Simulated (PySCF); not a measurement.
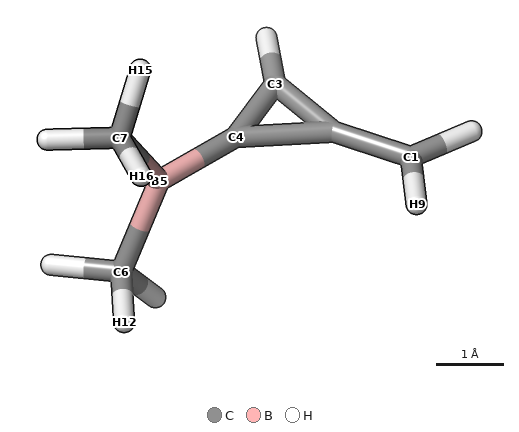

**Figure 1.** The structure as given in the input (stick view, seen at a tilt; atoms are numbered from 1 in the order of the input). Bond lengths as drawn: B–C 1.51 to 1.58 Å, C–C 1.31 to 1.49 Å and C–H 1.06 to 1.09 Å.

**Run report: C$_{6}$H$_{9}$B, excited-state calculation**

- system: C$_{6}$H$_{9}$B
- method: TDA wB97X-D/def2-SVPD, vertical, gas phase, core orbitals frozen in the response (PySCF 2.14.0)

The geometry comes from this level: GFN2-xTB. It belongs to a series of runs on one base structure; here: wB97X-D/def2-SVPD; 1 states, TDA; grid level 4; guess atom.

Input:
```
{"job": {"kind": "uv", "xc": "wB97X-D", "basis": "def2-SVPD", "nstates": 1, "ntriplets": 2, "tda": true, "scf": {"guess": "atom"}, "grid": 4}, "charge": 0, "multiplicity": 1}
C      2.737867     0.233467     1.258116
C      1.959478    -0.154709     0.278987
C      1.651516    -0.725283    -0.982806
C      0.591969    -0.291786    -0.291091
B     -0.864298    -0.021053    -0.019305
C     -1.750458    -1.106773     0.715873
C     -1.496059     1.375343    -0.413259
H      3.805723     0.102147     1.204175
H      2.346112     0.694034     2.148518
H      1.994593    -1.186599    -1.876256
H     -2.586487    -1.404936     0.084678
H     -2.190937    -0.694336     1.622227
H     -1.207162    -2.007040     0.991542
H     -2.479757     1.262856    -0.864376
H     -0.878867     1.962420    -1.088794
H     -1.640831     1.971192     0.487843
```

The first line tells a small driver script what to run in PySCF; the rest is the geometry in Å.

Machine: 1 CPU thread, shared host.

Launched with:
```bash
OMP_NUM_THREADS=1 python <driver script> task.json out
```

The program's output:
```
final grid: 341128 points
cycle   1  E = -258.3189328359  dE =  2.503e+00  |g| = 9.093e-01  |ddm| = 8.550e+00
cycle   2  E = -258.4337503035  dE = -1.148e-01  |g| = 6.402e-01  |ddm| = 3.517e+00
cycle   3  E = -258.5386714140  dE = -1.049e-01  |g| = 8.081e-02  |ddm| = 1.133e+00
cycle   4  E = -258.5401586687  dE = -1.487e-03  |g| = 3.631e-02  |ddm| = 2.346e-01
cycle   5  E = -258.5404943898  dE = -3.357e-04  |g| = 7.978e-03  |ddm| = 9.276e-02
cycle   6  E = -258.5405127280  dE = -1.834e-05  |g| = 2.804e-03  |ddm| = 2.271e-02
cycle   7  E = -258.5405154523  dE = -2.724e-06  |g| = 7.183e-04  |ddm| = 9.885e-03
cycle   8  E = -258.5405157261  dE = -2.738e-07  |g| = 2.980e-04  |ddm| = 2.734e-03
cycle   9  E = -258.5405157880  dE = -6.188e-08  |g| = 8.409e-05  |ddm| = 1.363e-03
cycle  10  E = -258.5405157940  dE = -5.976e-09  |g| = 3.237e-05  |ddm| = 3.742e-04
cycle  11  E = -258.5405157947  dE = -7.558e-10  |g| = 1.365e-05  |ddm| = 1.229e-04
converged SCF energy = -258.5405157947

Static polarisability (au): isotropic 86.151, principal 69.357 80.509 108.588

Singlet excitations
state   eV       nm        f      main configurations
  1   4.2879    289.1   0.00012   H->L 0.97

Triplet excitations (Tamm-Dancoff, eV): 3.5988 4.1986
```

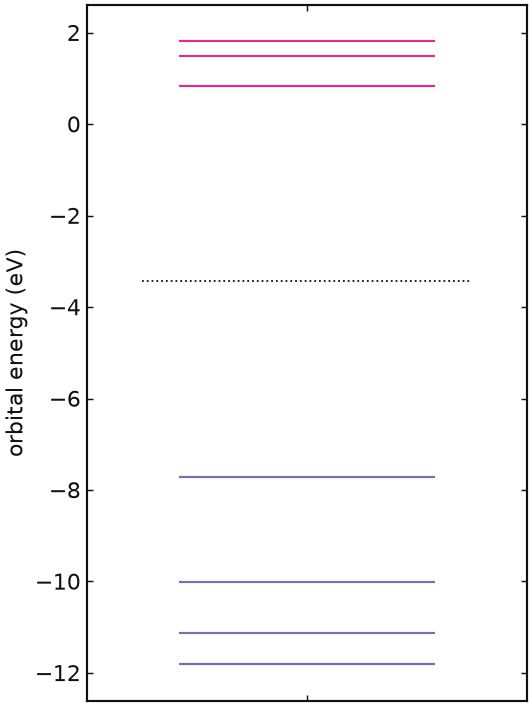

**Figure 2.** Orbital energies near the frontier; the dotted line parts filled from empty levels, and levels within 0.02 eV of each other stand side by side. Highest filled −7.71 eV, lowest empty 0.84 eV, 8.55 eV apart.

Results in brief:

| quantity | value |
| --- | --- |
| outcome | converged |
| total energy | −258.540516 hartree |
| HOMO | −7.71 eV |
| LUMO | 0.84 eV |
| dipole moment | 2.14 D |
| mean polarisability | 86.15 a.u. |
| lowest singlet excitation | 4.29 eV |
| wall time | 51 s |
| peak memory | 0.98 GiB |

Remarks:

Settings chosen away from the usual ones: wB97X-D/def2-SVPD; 1 states, TDA; grid level 4; guess atom.

Hardware used: one thread of Arm Neoverse V1. The machine was shared with other jobs.
